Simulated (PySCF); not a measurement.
The calculation's input:

```
{"job": {"kind": "nmr", "xc": "PBE0", "basis": "pcSseg-1"}, "charge": 0, "multiplicity": 1}
C     -2.931960    -1.268186     0.481941
C     -1.918142    -0.998746    -0.135463
Si    -0.375489    -0.620689    -1.059201
O     -0.112029     1.011207    -1.032427
C     -1.073615     2.029055    -1.059815
O      0.917286    -1.392220    -0.377560
C      1.133183    -1.545872     0.998844
O      1.037318    -0.365793     1.703739
C      2.060760     0.561050     1.441366
H     -3.827754    -1.506881     1.028050
H     -0.460386    -1.127483    -2.448216
H     -0.596471     2.971894    -0.752907
H     -1.911416     1.824402    -0.370315
H     -1.487325     2.170902    -2.074144
H      0.375764    -2.221268     1.431073
H      2.138690    -1.997925     1.103477
H      2.000460     0.953272     0.413061
H      1.934770     1.393770     2.146132
H      3.059010     0.110306     1.599678
```

Command:

```sh
OMP_NUM_THREADS=1 python probes_run.py task.json out
```

Geometry: PBE0-D3(BJ)/def2-SVP.

The calculation used PBE0/pcSseg-1, SCF density, gas phase, non-relativistic in PySCF 2.14.0.

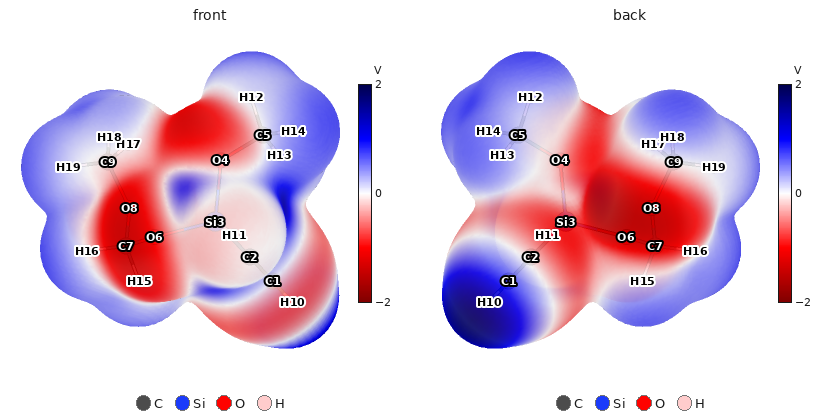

C5H10O3Si. The electrostatic potential painted on the density surface at 0.002 e/bohr³, seen from the front and from behind; the colour scale runs from red (negative) to blue (positive).

Q: Where is the surface potential most negative and most positive?

A: The most negative region (about −1.5 V) lies over O8, the most positive (about +1.8 V) over H10. O8 is a likely acceptor of a hydrogen bond.

Timing: the PBE0/pcSseg-1 NMR shielding run behind this (19 atoms in its input) took 50 s of wall time on one thread of Arm Neoverse V1, with a peak memory of 1.1 GiB. The host was shared with other jobs, which can slow a run.
